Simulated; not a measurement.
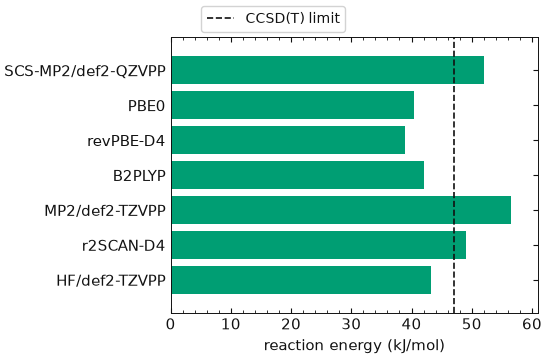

Electronic reaction energy of ZnBH₃S (B[S][ZnH]) + GaH₂F ([F][GaH2]) → ZnGaH₂F ([F][GaH][ZnH]) + BH₃S (BS) (SMILES in brackets) at several levels (functionals in def2-TZVPP unless a basis is named), isolated molecules at PBE0-D4 triple-zeta geometries, minima by their frequencies, no zero-point or thermal terms. The line is frozen-core CCSD(T) at the basis limit (MP2 extrapolated from triple and quadruple zeta, plus CCSD(T) less MP2 in a smaller set). Choice of cores on heavy atoms: Zn/Cu 3s3p. B2PLYP holds a correlation term that converges slowly with the basis, so part of the distance to the limit is basis error. No dispersion term is added to PBE0 and B2PLYP. The distance of SCS-MP2/def2-QZVPP and MP2/def2-TZVPP to the limit includes basis error.

**What range do the values span, the line included?**

From 38.9 kJ/mol (revPBE-D4) to 56.5 kJ/mol (MP2/def2-TZVPP).

**Give the values.**

```
             level  kJ/mol  less CCSD(T) limit
SCS-MP2/def2-QZVPP    52.0                 5.0
              PBE0    40.3                −6.6
         revPBE-D4    38.9                −8.1
            B2PLYP    42.0                −5.0
    MP2/def2-TZVPP    56.5                 9.5
         r2SCAN-D4    49.0                 2.0
     HF/def2-TZVPP    43.2                −3.8
     CCSD(T) limit    47.0                 0.0
```

Note: no scalar relativity up to krypton; outer-core shells are correlated without core-valence functions, which makes the correlated values less sure.
